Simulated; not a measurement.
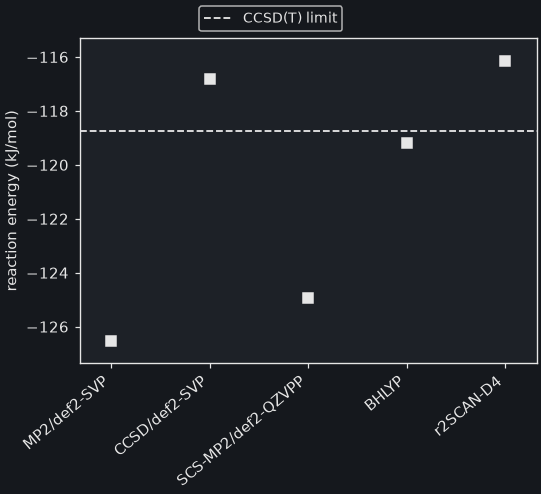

Electronic reaction energy of BSi₂H₅F₂ (B[Si](F)(F)[SiH3]) + HBr (Br) → BH₂Br (BBr) + Si₂H₄F₂ (F[SiH](F)[SiH3]) (SMILES in brackets) at several levels (functionals in def2-TZVPP unless a basis is named), isolated molecules at PBE0-D4 triple-zeta geometries, minima by their frequencies, no zero-point or thermal terms. The line is frozen-core CCSD(T) at the basis limit (MP2 extrapolated from triple and quadruple zeta, plus CCSD(T) less MP2 in a smaller set). No dispersion term is added to BHLYP. The distance of MP2/def2-SVP, CCSD/def2-SVP and SCS-MP2/def2-QZVPP to the limit includes basis error.

### Which level comes closest to the line (CCSD(T) limit), and which misses most?

Closest BHLYP (−119.2 kJ/mol), against −118.8 kJ/mol; farthest MP2/def2-SVP (−126.5 kJ/mol).

### Give the values.

```
             level  kJ/mol  less CCSD(T) limit
      MP2/def2-SVP  −126.5                −7.8
     CCSD/def2-SVP  −116.8                 1.9
SCS-MP2/def2-QZVPP  −124.9                −6.2
             BHLYP  −119.2                −0.4
         r2SCAN-D4  −116.1                 2.6
     CCSD(T) limit  −118.8                 0.0
```

Known limits of this run: no scalar relativity up to krypton; outer-core shells are correlated without core-valence functions, which makes the correlated values less sure.
